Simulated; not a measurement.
# A ladder of settings on AlN(11-20)/C(110) interface (80 atoms), part 2 of 3

One fixed geometry of AlN(11-20)/C(110) interface (80 atoms) is solved on a ladder of settings. A setting counts as converged where the r.m.s. difference of forces stays under 1 % of the r.m.s. force.

Kohn-Sham DFT, PBE, PAW (set soft_2), plane waves.

The cell: 16 Al, 16 N and 48 C. The cell is under 6 Å thick along one periodic direction. The host structure and its lattice constant were typed by rule, without a check against the phase diagram. The main run has no spin polarisation.

So far. Step 3 (Cutoff 350 eV): Forces differ from the reference by 9.9 meV/Å r.m.s., 0.63 % of their size, within a tolerance of 1 %; the energy by +29 meV/atom. Step 4 (K-mesh 2×4×1): Forces differ from the reference by 79 meV/Å r.m.s., 5.0 % of their size, far over a tolerance of 1 %; the energy by -0.74 meV/atom. It took 2 min and 22 cycles; the reference's time can't be set against it, since the two runs asked for unlike analyses.

### Step 5. Cutoff 500 eV

The basis is enlarged, to see how much basis error the reference still holds. It goes from 420 to 500 eV.

Contents of input.yaml:

```yaml
crystal:
  lattice:
    - [10.7406, 0.0, 0.0]
    - [0.0, 5.0132, 0.0]
    - [0.0, 0.0, 22.27049]
  atoms:
    [... the 80 atom lines of step 2 ...]
kpoints:
  mp_grid: { grid: [1, 3, 1] }
hamiltonian:
  xc: pbe
scf:
  occupations: { method: gaussian, width: 0.025 }
output:
  forces: true
  populations: intrinsic
  dos:
    method: { smearing: { sigma: 0.1 } }
    de: 0.1
    projected:
      site_lists:
        Al: [Al]
        C: [32, 33, 34, 35, 36, 37, 38, 39, 40, 41, 42, 43, 44, 45, 46, 47, 48, 49, 50, 51, 52, 53, 54, 55, 56, 57, 58, 59, 60, 61, 62, 63, 64, 65, 66, 67, 68, 69, 70, 71, 72, 73, 74, 75, 76, 77, 78, 79]
        "N": ["N"]
        AlN: [0, 1, 2, 3, 4, 5, 6, 7, 8, 9, 10, 11, 12, 13, 14, 15, 16, 17, 18, 19, 20, 21, 22, 23, 24, 25, 26, 27, 28, 29, 30, 31]
  eigenvalues: true
basis:
  ecutwfc: "500 eV"
```

Started as:

```bash
$ dft run input.yaml --threads 4 --pin off --max-ram 8192MiB --backend cpu --events-out ev --progress --plain --runs-dir out
```

Numbers of over 12 decimals in the logs are rounded to 6 here.

Output:

```text
[...]
Crystal: 80 atoms, lattice volume = 1199.150 Å³
Basis set: ecut = 500 eV, 30429 PW (Γ), exchange–correlation on 160×80×360 points (8 copies of the dense FFT grid, shifted against one another)
Bands: 240, of which v1, the nominal top of the filled ones, is band 160 counted from 1 (159 counted from 0)
Symmetry: 1 space group operations
[...]
k-points: 2 of 3 (time reversal used)
[...]
SCF iter   1: F=—  HF=-26769.148632 eV  |F-HF|=—  |Δ(HF+E_count)|=         —  Δρ=1.96e-2  dr2=3.80e1  ethr=1.77e-3  ⟨swp⟩=8.0  Hψ=2448  notcnv=0  defer=126
[...]
SCF iter  15: F=—  HF=-26767.607641 eV  |F-HF|=—  |Δ(HF+E_count)|=   4.93e-7  Δρ=4.02e-6  dr2=2.59e-7  ethr=3.89e-10  ⟨swp⟩=3.0  Hψ=652  notcnv=0  defer=142
SCF iter  16: F=-26767.607641 eV  HF=-26767.607641 eV  |F-HF|=3.00e-8  |Δ(HF+E_count)|=   1.85e-7  Δρ=2.45e-6  dr2=9.11e-8  ethr=3.13e-11  ⟨swp⟩=33.0  Hψ=4558  notcnv=0
SCF 1 converged in 16 iterations: F = -26767.607641 eV  dr2 = 9.11e-8
[...]
SCF converged after 16 iterations
Free energy (F): -26767.607641 eV
[...]
Internal energy: -26767.601449 eV  (E = F + TS)
E sigma→0 (E₀):  -26767.604545 eV
Entropy (-TS):   -0.006192 eV (-0.077 meV/atom)
Fermi energy:    3.121080 eV
[...]
Σ components = -26767.607641   (vs F -26767.607641, Δ=0.00e0)
--- Forces (eV/Å), atoms counted from 1 ---
  atom   1  Al    -2.26500178    -1.38874617     0.97293361
  atom   2  N      0.79556693     1.35099071    -0.71580110
  atom   3  Al     1.54183259    -1.39015719     0.96285973
  atom   4  N     -0.15295434     1.06834958    -0.58853046
[...]
atom  80  C     -4.06081292     0.89897668    -1.01341665
  max |Σ_I F_I| component: 3.94e-5 eV/Å
--- Band table (eV) ---
[...]
--- intrinsic populations: 80 sites ---
  site symbol       q [e]
     0     Al      1.8814
     1      N      6.0612
     2     Al      1.8780
[...]
79      C      4.0245
  spilling = 0.000000 (of n_electrons = 320.000000)
```

Run time: 51 s. Hardware: 4 threads of Arm Neoverse V2, shared host; peak memory 3.1 GiB.

Forces differ from the reference by 0.87 meV/Å r.m.s., 0.055 % of their size, well within a tolerance of 1 %; the energy by -2.9 meV/atom.

### Step 6. Γ point alone

Γ alone is the cheapest sampling; it is sound only if the cell is large enough.

input.yaml, as its differences from that of step 5:

```diff
@@ -8,3 +8,3 @@
 kpoints:
-  mp_grid: { grid: [1, 3, 1] }
+  mp_grid: { grid: [1, 1, 1] }
 hamiltonian:
@@ -17,3 +17,3 @@
   dos:
-    method: { smearing: { sigma: 0.1 } }
+    method: { smearing: { sigma: 0.15 } }
     de: 0.1
@@ -26,3 +26 @@
   eigenvalues: true
-basis:
-  ecutwfc: "500 eV"
```

Output:

```text
[...]
Crystal: 80 atoms, lattice volume = 1199.150 Å³
Basis set: ecut = 420 eV, 23489 PW (Γ), exchange–correlation on 144×72×300 points (8 copies of the dense FFT grid, shifted against one another)
Bands: 240, of which v1, the nominal top of the filled ones, is band 160 counted from 1 (159 counted from 0)
Symmetry: 1 space group operations
[...]
k-points: 1
[...]
SCF iter   1: F=—  HF=-26757.555615 eV  |F-HF|=—  |Δ(HF+E_count)|=         —  Δρ=2.85e-2  dr2=6.90e1  ethr=1.77e-3  ⟨swp⟩=8.0  Hψ=1239  notcnv=0  defer=64
[...]
SCF iter  22: F=-26755.346346 eV  HF=-26755.346346 eV  |F-HF|=6.82e-9  |Δ(HF+E_count)|=   1.70e-8  Δρ=2.05e-6  dr2=7.94e-8  ethr=3.13e-11  ⟨swp⟩=28.0  Hψ=2118  notcnv=0
SCF 1 converged in 22 iterations: F = -26755.346346 eV  dr2 = 7.94e-8
[...]
SCF converged after 22 iterations
Free energy (F): -26755.346346 eV
[...]
Internal energy: -26755.327140 eV  (E = F + TS)
E sigma→0 (E₀):  -26755.336743 eV
Entropy (-TS):   -0.019207 eV (-0.240 meV/atom)
Fermi energy:    3.019881 eV
[...]
--- Forces (eV/Å), atoms counted from 1 ---
  atom   1  Al    -2.16004861    -1.46722221     0.65107024
  atom   2  N      0.69259731     1.40074125    -0.60278677
  atom   3  Al     1.46384631    -1.50796837     0.65216269
  atom   4  N     -0.07098597     1.12886441    -0.45940404
  atom   5  Al     0.11993370    -0.17589507    -0.93349187
  atom   6  N      0.42318772    -0.49241439    -0.05683984
  atom   7  Al    -0.84634332     0.57611490    -0.94614228
  atom   8  N     -0.09238152     0.26749409     0.92245837
  atom   9  Al     0.10955184    -0.88888442     0.81250664
  atom  10  N     -0.06214146    -0.37893104     0.10593425
  atom  11  Al    -0.01159094     0.29412904     0.47911053
  atom  12  N     -0.36668043    -0.33247047    -0.93875850
  atom  13  Al     0.48732582    -0.83005135    -0.10702607
  atom  14  N     -0.78315653     2.00480821    -1.84744993
[...]
atom  79  C      3.97894131    -0.40577519    -1.59215459
  atom  80  C     -3.87448157     0.78850835    -0.87451538
  max |Σ_I F_I| component: 1.64e-4 eV/Å
--- Band table (eV) ---
[...]
--- intrinsic populations: 80 sites ---
  site symbol       q [e]
     0     Al      1.9453
     1      N      6.0173
     2     Al      1.9401
[...]
79      C      4.0260
  spilling = 0.000000 (of n_electrons = 320.000000)
```

The job ended after 14 s (4 threads; peak memory 1.2 GiB; 54 s of CPU time).

Forces differ from the reference by 256 meV/Å r.m.s., 16 % of their size, far over a tolerance of 1 %; the energy by +150 meV/atom. The setting is coarser than the default on purpose.

### Step 7. What each setting buys

Differences are against the plane-wave reference (Kohn-Sham DFT, PBE, PAW (set soft_2), plane waves), whose r.m.s. force component is 1.58 eV/Å. Energies are set beside the reference only for runs with its functional, potentials and electron count. Times are for 4 threads of Arm Neoverse V2, shared host. The reference's time includes ELF and grids, which some other runs skip.

| run | Δ force, r.m.s. (meV/Å) | share of r.m.s. force (%) | Δ energy (meV/atom) | cycles | time | host memory (GiB) |
| --- | --- | --- | --- | --- | --- | --- |
| reference | - | - | - | 17 | 48 s | 2.5 |
| cutoff 350 eV | 9.88 | 0.627 | 28.9 | 16 | 32 s | 2.0 |
| k-mesh 2×4×1 | 79.0 | 5.01 | -0.742 | 22 | 2 min | 4.4 |
| cutoff 500 eV | 0.867 | 0.055 | -2.86 | 16 | 51 s | 3.1 |
| Γ point alone | 256 | 16.3 | 150 | 22 | 14 s | 1.2 |

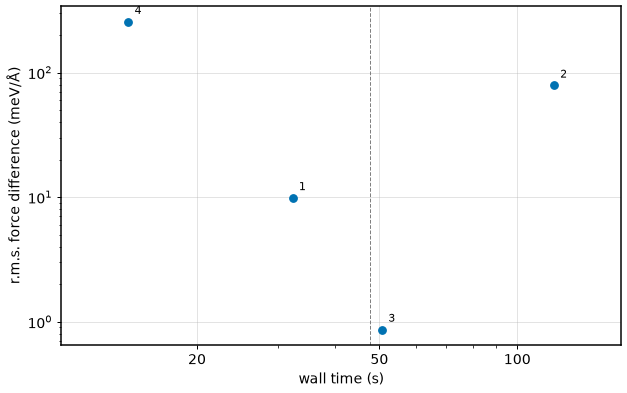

Force difference from the reference against wall time; the dashed line marks the reference's time. Points: 1 cutoff 350 eV; 2 k-mesh 2×4×1; 3 cutoff 500 eV; 4 Γ point alone.

### Step 8. What the reference run shows

With the settings judged, the reference run is read for its physics.

Length of the force by element:

| element | coordination | atoms | mean length of the force (eV/Å) | spread | least | most |
| --- | --- | --- | --- | --- | --- | --- |
| Al | all | 16 | 1.48 | 0.760 | 0.469 | 2.83 |
| C | all | 48 | 3.02 | 1.29 | 0.305 | 5.07 |
| N | all | 16 | 1.26 | 0.712 | 0.365 | 3.23 |

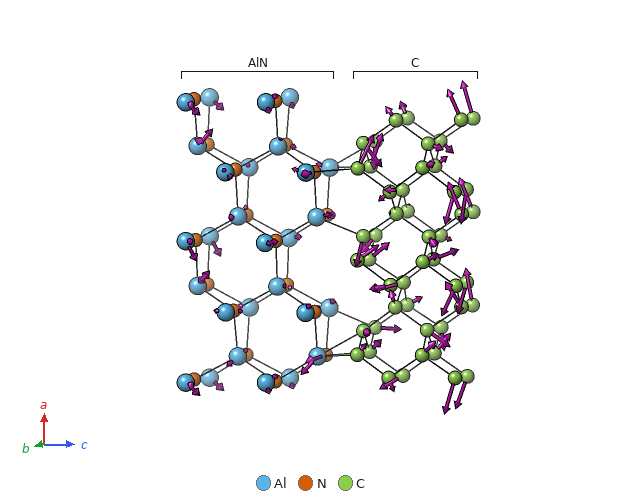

Forces as arrows; the longest in the cell is 5.07 eV/Å. Some periodic images of atoms are drawn too.

Löwdin charges by element (they lack the spilled electrons, 0.029 e an atom on average):

| element | coordination | atoms | mean charge (e) | spread | least | most |
| --- | --- | --- | --- | --- | --- | --- |
| Al | all | 16 | 1.09 | 0.0298 | 1.02 | 1.14 |
| C | all | 48 | 0.0075 | 0.0738 | -0.280 | 0.127 |
| N | all | 16 | -0.967 | 0.102 | -1.06 | -0.782 |

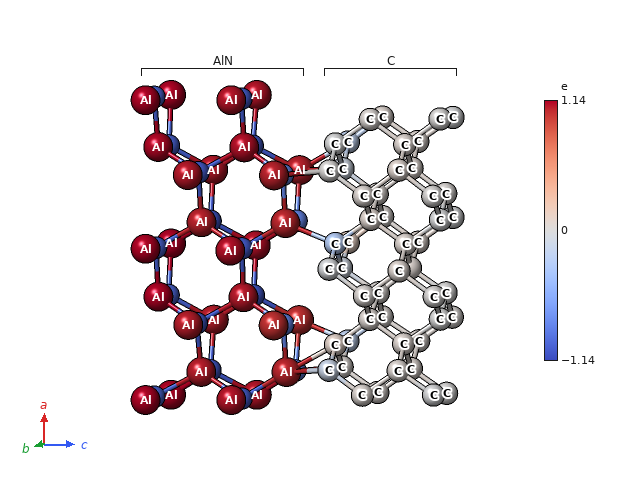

Atoms coloured by Löwdin charge. Some periodic images of atoms are drawn too.

By region:

| region | atoms | mean length of the force (eV/Å) |
| --- | --- | --- |
| AlN | 32 | 1.37 |
| C | 48 | 3.02 |

Density of states as counts of states in windows of 1 eV (from the Fermi level), total and the larger projections:

| from (eV) | to (eV) | total | AlN | C p | N p | Al p | C s |
| --- | --- | --- | --- | --- | --- | --- | --- |
| -14 | -13 | 15.4 | 8.5 | 3.1 | 0.1 | 1.9 | 3.8 |
| -13 | -12 | 8.3 | 0.4 | 4.3 | 0.0 | 0.1 | 3.5 |
| -12 | -11 | 9.6 | 0.2 | 6.7 | 0.1 | 0.1 | 2.6 |
| -11 | -10 | 10.3 | 0.4 | 6.4 | 0.1 | 0.1 | 3.5 |
| -10 | -9 | 6.7 | 0.2 | 4.6 | 0.1 | 0.0 | 1.9 |
| -9 | -8 | 11.4 | 0.4 | 9.0 | 0.2 | 0.1 | 1.9 |
| -8 | -7 | 17.8 | 2.7 | 13.1 | 1.7 | 0.5 | 1.8 |
| -7 | -6 | 26.3 | 12.6 | 12.4 | 8.2 | 2.0 | 1.2 |
| -6 | -5 | 33.1 | 13.8 | 17.4 | 9.2 | 2.1 | 1.7 |
| -5 | -4 | 28.7 | 11.6 | 16.2 | 8.5 | 1.8 | 0.8 |
| -4 | -3 | 29.8 | 19.2 | 9.9 | 15.3 | 2.8 | 0.4 |
| -3 | -2 | 28.4 | 20.7 | 7.0 | 18.1 | 2.2 | 0.3 |
| -2 | -1 | 17.6 | 10.5 | 6.3 | 9.0 | 1.1 | 0.5 |
| -1 | 0 | 16.6 | 1.8 | 13.0 | 1.3 | 0.4 | 1.6 |
| 0 | 1 | 16.9 | 2.6 | 12.1 | 1.5 | 0.5 | 1.9 |
| 1 | 2 | 12.0 | 8.0 | 3.2 | 2.0 | 3.9 | 0.6 |
| 2 | 3 | 3.4 | 0.9 | 2.2 | 0.4 | 0.3 | 0.3 |
| 3 | 4 | 2.1 | 1.6 | 0.1 | 0.2 | 1.0 | 0.0 |
| 4 | 5 | 14.8 | 10.1 | 1.1 | 1.4 | 6.0 | 0.6 |

The curve was stored every 0.100 eV, coarse against its broadening of 0.08 eV, so these counts are rough.

Between -21 and -14 eV lie 60 more states.

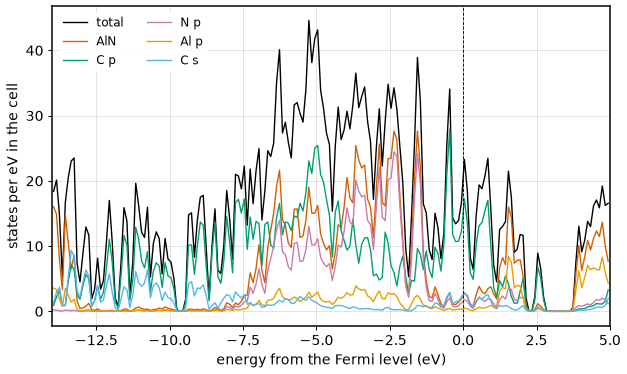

Total and projected density of states, with the broadening of the input.

The levels nearest the highest filled one (over half full), pooled over k-points and spins:

| level less the highest filled one (eV) | occupation |
| --- | --- |
| -0.327 | 2 |
| -0.203 | 2 |
| -0.186 | 2 |
| -0.138 | 2 |
| -0.0082 | 1.96 |
| 0 | 1.88 |
| 0.046 | 0.29 |
| 0.0904 | 0 |
| 0.110 | 0 |
| 0.195 | 0 |
| 0.206 | 0 |
| 0.393 | 0 |

Planar average of the electrostatic potential energy along the normal, with the Fermi level as zero, after a running mean with a triangular window 4 Å wide at its base:

| height (Å) | potential energy (eV) |
| --- | --- |
| 0.0 | 4.83 |
| 0.9 | 4.62 |
| 1.8 | 4.40 |
| 2.7 | 4.16 |
| 3.6 | 3.64 |
| 4.5 | 1.75 |
| 5.3 | -1.38 |
| 6.2 | -4.23 |
| 7.1 | -5.27 |
| 8.0 | -5.44 |
| 8.9 | -5.58 |
| 9.8 | -5.16 |
| 10.7 | -4.94 |
| 11.4 | -5.38 |
| 12.3 | -8.23 |
| 13.2 | -10.38 |
| 14.1 | -11.35 |
| 15.0 | -11.27 |
| 15.9 | -8.64 |
| 16.8 | -3.51 |
| 17.7 | 2.17 |
| 18.6 | 5.18 |
| 19.4 | 5.48 |
| 20.3 | 5.29 |
| 21.2 | 5.08 |
| 22.1 | 4.87 |

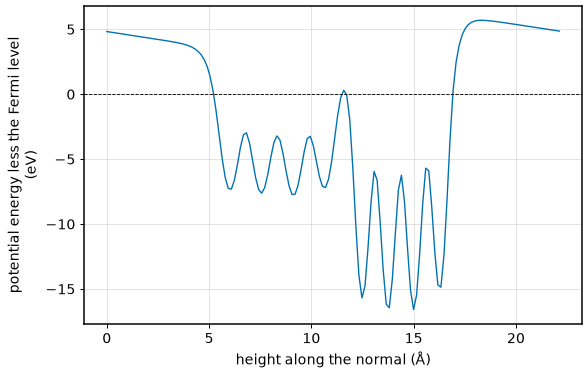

Planar average of the electrostatic potential energy; the dashed line is the Fermi level.

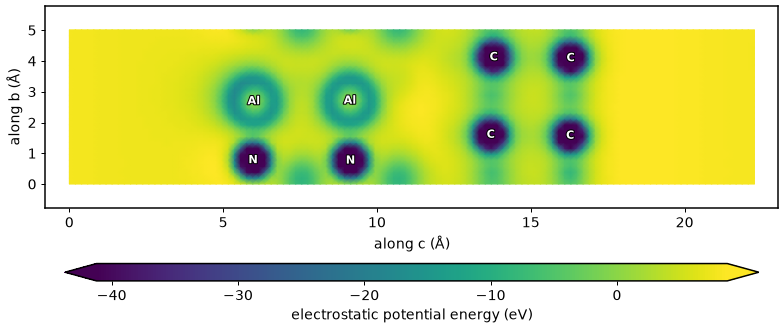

Electrostatic potential energy in the cb plane at fractional x = 0.001, with atoms of Al and N and C within 0.2 Å of it. With pseudopotentials it is smooth inside the atoms' cores, unlike the true potential. The map starts off the cell's origin, so that atoms lie inside it.

(Part 2 of 3 ends here.)

[Logs are printed without paths, hosts, clocks, repeated set-up lines and the standing remarks that a program may print on its own settings, such as how far it seeks lower states.]

[Hosts, paths, dates, database ids (printed as entryN), source tags and the programs' standing remarks are cut or masked in the printed files.]
